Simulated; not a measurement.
# Resistivity from frozen vibrations: Os(0001) with 2 thermally displaced layers, 2x2, part 2 of 3

How much do lattice vibrations at 80 K scatter the electrons of Os? Layers with random displacements are laid between perfect leads, and the resistance is followed against their length.

unnamed code; plane-wave DFT, PBE, PAW files; ballistic transport by layer matching (Landauer), zero bias; PAW set soft_1.

So far, open channels per spin nearest the Fermi level: step 2 (with 2 displaced layers) 4.55.

## 3. With 6 displaced layers

System of this step: Os(0001) with 6 thermally displaced layers, 2x2. The cell holds 64 atoms: 64 Os. Its edges and angles: a = 5.468 Å, b = 5.468 Å, c = 34.558 Å, α = 90.0°, β = 90.0°, γ = 120.0°. It derives from Os. Regions: lead, 40 atoms (40 Os); scattering region, 24 atoms (24 Os). The structure is stacked along c, and the current runs across the ab planes.

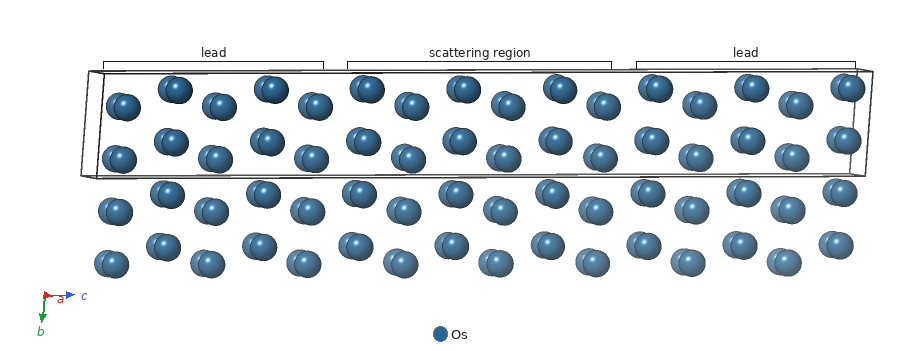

The cell of this step (osmium blue). 1×2×1 cells are drawn.

The input, input.yaml:

```yaml
crystal:
  lattice:
    - [5.4682, 0.0, 0.0]
    - [-2.7341, 4.735600113, 0.0]
    - [0.0, 0.0, 34.5576]
  atoms:
    - { symbol: Os, position: [0.1666666667, 0.3333333333, 0.03125] }
    - { symbol: Os, position: [0.1666666667, 0.8333333333, 0.03125] }
    - { symbol: Os, position: [0.6666666667, 0.3333333333, 0.03125] }
    - { symbol: Os, position: [0.6666666667, 0.8333333333, 0.03125] }
    - { symbol: Os, position: [0.3333333333, 0.1666666667, 0.09375] }
    - { symbol: Os, position: [0.3333333333, 0.6666666667, 0.09375] }
    - { symbol: Os, position: [0.8333333333, 0.1666666667, 0.09375] }
    - { symbol: Os, position: [0.8333333333, 0.6666666667, 0.09375] }
    - { symbol: Os, position: [0.1666666667, 0.3333333333, 0.15625] }
    - { symbol: Os, position: [0.1666666667, 0.8333333333, 0.15625] }
    - { symbol: Os, position: [0.6666666667, 0.3333333333, 0.15625] }
    - { symbol: Os, position: [0.6666666667, 0.8333333333, 0.15625] }
    - { symbol: Os, position: [0.3333333333, 0.1666666667, 0.21875] }
    - { symbol: Os, position: [0.3333333333, 0.6666666667, 0.21875] }
    - { symbol: Os, position: [0.8333333333, 0.1666666667, 0.21875] }
    - { symbol: Os, position: [0.8333333333, 0.6666666667, 0.21875] }
    - { symbol: Os, position: [0.1666666667, 0.3333333333, 0.28125] }
    - { symbol: Os, position: [0.1666666667, 0.8333333333, 0.28125] }
    - { symbol: Os, position: [0.6666666667, 0.3333333333, 0.28125] }
    - { symbol: Os, position: [0.6666666667, 0.8333333333, 0.28125] }
    - { symbol: Os, position: [0.3370338278, 0.1670860995, 0.3432954415] }
    - { symbol: Os, position: [0.3287509573, 0.6646245375, 0.3438846223] }
    - { symbol: Os, position: [0.8289658114, 0.1657334365, 0.3436526535] }
    - { symbol: Os, position: [0.83590187, 0.6676243615, 0.3439672668] }
    - { symbol: Os, position: [0.1638513063, 0.3327550663, 0.4067293047] }
    - { symbol: Os, position: [0.169628263, 0.8277160527, 0.4071755785] }
    - { symbol: Os, position: [0.6736096835, 0.3368191292, 0.4064116821] }
    - { symbol: Os, position: [0.6687062054, 0.839838246, 0.4074484572] }
    - { symbol: Os, position: [0.3432280371, 0.1725339601, 0.4689684942] }
    - { symbol: Os, position: [0.3286547627, 0.6666467947, 0.4691513538] }
    - { symbol: Os, position: [0.8292368458, 0.1684294911, 0.4690128089] }
    - { symbol: Os, position: [0.8333812125, 0.6613837622, 0.4683454501] }
    - { symbol: Os, position: [0.1623708754, 0.3281142995, 0.5323134098] }
    - { symbol: Os, position: [0.165484438, 0.8348010208, 0.5310919146] }
    - { symbol: Os, position: [0.6757301757, 0.3392240817, 0.5316372173] }
    - { symbol: Os, position: [0.65826893, 0.8335654589, 0.5316679901] }
    - { symbol: Os, position: [0.3358339982, 0.1639098941, 0.5948639362] }
    - { symbol: Os, position: [0.3267558322, 0.6637152806, 0.5943216682] }
    - { symbol: Os, position: [0.8379896731, 0.1756002771, 0.5938652563] }
    - { symbol: Os, position: [0.8300445893, 0.6649821792, 0.5930828981] }
    - { symbol: Os, position: [0.1631363171, 0.336145894, 0.6566053115] }
    - { symbol: Os, position: [0.1699851866, 0.8299666837, 0.6572826818] }
    - { symbol: Os, position: [0.66906836, 0.3403575055, 0.6559854046] }
    - { symbol: Os, position: [0.6643821518, 0.8344477428, 0.6568806069] }
    - { symbol: Os, position: [0.3333333333, 0.1666666667, 0.71875] }
    - { symbol: Os, position: [0.3333333333, 0.6666666667, 0.71875] }
    - { symbol: Os, position: [0.8333333333, 0.1666666667, 0.71875] }
    - { symbol: Os, position: [0.8333333333, 0.6666666667, 0.71875] }
    - { symbol: Os, position: [0.1666666667, 0.3333333333, 0.78125] }
    - { symbol: Os, position: [0.1666666667, 0.8333333333, 0.78125] }
    - { symbol: Os, position: [0.6666666667, 0.3333333333, 0.78125] }
    - { symbol: Os, position: [0.6666666667, 0.8333333333, 0.78125] }
    - { symbol: Os, position: [0.3333333333, 0.1666666667, 0.84375] }
    - { symbol: Os, position: [0.3333333333, 0.6666666667, 0.84375] }
    - { symbol: Os, position: [0.8333333333, 0.1666666667, 0.84375] }
    - { symbol: Os, position: [0.8333333333, 0.6666666667, 0.84375] }
    - { symbol: Os, position: [0.1666666667, 0.3333333333, 0.90625] }
    - { symbol: Os, position: [0.1666666667, 0.8333333333, 0.90625] }
    - { symbol: Os, position: [0.6666666667, 0.3333333333, 0.90625] }
    - { symbol: Os, position: [0.6666666667, 0.8333333333, 0.90625] }
    - { symbol: Os, position: [0.3333333333, 0.1666666667, 0.96875] }
    - { symbol: Os, position: [0.3333333333, 0.6666666667, 0.96875] }
    - { symbol: Os, position: [0.8333333333, 0.1666666667, 0.96875] }
    - { symbol: Os, position: [0.8333333333, 0.6666666667, 0.96875] }
kpoints:
  mp_grid: { grid: [5, 5, 1] }
hamiltonian:
  xc: pbe
  pseudopotentials: { kind: paw, paw: { folder: soft_1 } }
scf:
  occupations: { method: fermi_dirac, width: 0.1 }
output:
  transmission:
    leads: [[0, 8]]
    kmesh: [10, 10]
    e_range: [-0.05, 0.05]
    de: 0.05
  write_potential: true
  write_density: true
  volumetric_format: npy
```

Run with:

```bash
$ dft run input.yaml --threads 4 --pin off --max-ram 15360MiB --backend cpu --events-out ev --progress --plain --runs-dir out
```

Numbers of over 12 decimals in the logs are rounded to 6 here.

Log:

```text
[...]
Crystal: 64 atoms, lattice volume = 894.876 Å³
Basis set: ecut = 420 eV, 17377 PW (Γ)
Bands: 615, of which v1, the nominal top of the filled ones, is band 512 counted from 1 (511 counted from 0)
Symmetry: 1 space group operations
[...]
k-points: 13 of 25 (time reversal used)
[...]
SCF iter   1: F=—  HF=-728708.013704 eV  |F-HF|=—  |Δ(HF+E_count)|=         —  Δρ=6.03e-2  dr2=2.78e1  ethr=3.10e-3  ⟨swp⟩=5.2  Hψ=26409  notcnv=0  defer=46
[...]
SCF iter   8: F=-728698.361260 eV  HF=-728698.361260 eV  |F-HF|=1.97e-8  |Δ(HF+E_count)|=  6.98e-10  Δρ=6.14e-7  dr2=2.12e-8  ethr=9.77e-12  ⟨swp⟩=7.2  Hψ=16757  notcnv=0
SCF 1 converged in 8 iterations: F = -728698.361260 eV  dr2 = 2.12e-8
[...]
transmission: 334 of 3328 steps passed
transmission: 666 of 3328 steps passed
[...]
transmission: 3328 of 3328 steps passed
SCF converged after 8 iterations
Free energy (F): -728698.361260 eV
[...]
Internal energy: -728696.831808 eV  (E = F + TS)
E sigma→0 (E₀):  -728697.596534 eV
Entropy (-TS):   -1.529453 eV (-23.898 meV/atom)
Fermi energy:    26.081674 eV
[...]
--- Band table (eV; the first three rows and the last of 13) ---
  k-point 0: bands = [... 508 lower, 26.7852, 26.7863, 26.7879, 26.9200, 26.9249, 26.9438, 26.9524, 27.1431, ... 99 higher]
  k-point 1: bands = [... 508 lower, 26.1080, 26.2446, 26.2555, 26.8286, 26.8409, 26.8485, 26.8625, 26.8668, ... 99 higher]
  k-point 2: bands = [... 508 lower, 25.7531, 25.8502, 25.9073, 25.9183, 26.0250, 26.0472, 26.0637, 26.1065, ... 99 higher]
  k-point 12: bands = [... 508 lower, 26.0098, 26.0209, 26.0298, 26.0484, 26.0553, 26.1997, 26.2048, 26.2099, ... 99 higher]
--- Transmission ---
  basis      : 223 plane waves across, 64 finite elements along
  points     : 52, standing for a mesh of 10 x 10
[...]
channels       : 4.550000e0 a spin
[...]
junction   : crystal 0 to crystal 0, 0.70 to 30.94 Å
    transmission   : 4.405591e0 a spin
[...]
```

The job ended after 18 min (4 threads of Arm Neoverse V1, shared host; peak memory 10 GiB; 67 min of CPU time).

This step gave:

```
free energy                                   : -728698.3613 eV
energy at zero smearing                       : -728697.5965 eV
Fermi energy                                  : 26.08 eV
transmission per spin nearest the Fermi level : 4.406
step of the lead's potential                  : 1.9 meV
```

Per spin. The transmission, zone mean by energy, zero at the Fermi level:

| energy (eV) | transmission, zone mean |
| --- | --- |
| -0.0500 | 4.39 |
| 0.0000 | 4.41 |
| 0.0500 | 4.40 |

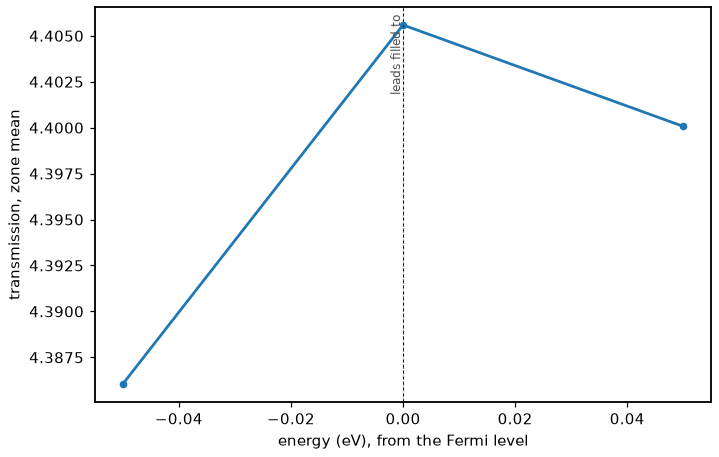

Transmission, zone mean, plotted against energy.

Over the solved energies the transmission per spin lies between 4.39 and 4.41, out of 4.53 channels of the lead on average (up to 4.55).

(Continued in part 3 of 3.)

[Logs are printed without paths, hosts, clocks, repeated set-up lines and the standing remarks that a program may print on its own settings, such as how far it seeks lower states.]

[Hosts, paths, dates, database ids (printed as entryN), source tags and the programs' standing remarks are cut or masked in the printed files.]
